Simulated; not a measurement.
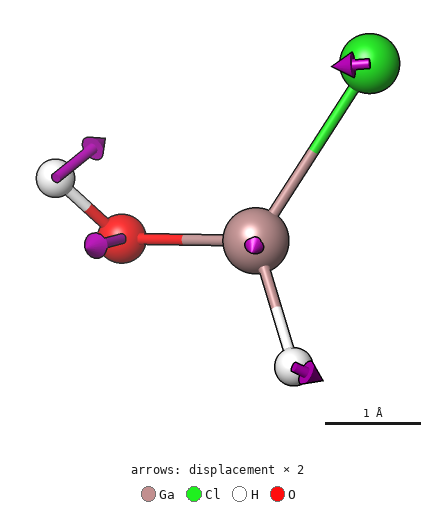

A relaxation of GaH2OCl. The starting structure is drawn; purple arrows show the displacements, magnified 2 times. The two geometries are superimposed by the best rigid fit.

The picture is a ball-and-stick view, seen at a tilt.

The run prepares the start of a later molecular dynamics calculation, from a guessed geometry.

Computed with RKS revPBE-D4/def2-SVP. Set-up: no spin polarisation; force threshold 0.02 eV/Å; at most 40 steps.

Question: Describe the change and its energy.

Answer: The energy falls by 0.256 eV in 6 geometry steps. The largest force component goes from 1.4 to 0.015 eV/Å. The atom that moves furthest after the best rigid fit is an H atom (0.46 Å). By element the largest moves are H 0.46 Å, O 0.40 Å, Cl 0.21 Å, Ga 0.12 Å. Some distances before and after: Cl–Ga 2.240 → 2.177 Å, H–O 1.010 → 0.976 Å, Ga–H 1.570 → 1.557 Å, Ga–O 1.790 → 1.800 Å. Among the angles between lasting bonds that change: Cl–Ga–O 120.0° → 115.5°, Cl–Ga–H 120.0° → 123.4°, Ga–O–H 109.5° → 111.8°. Among other motions, groups turn about Ga–O by about 65°. Cost: 14 s on 1 thread of Arm Neoverse V1, on a shared host, peak memory 0.12 GiB.
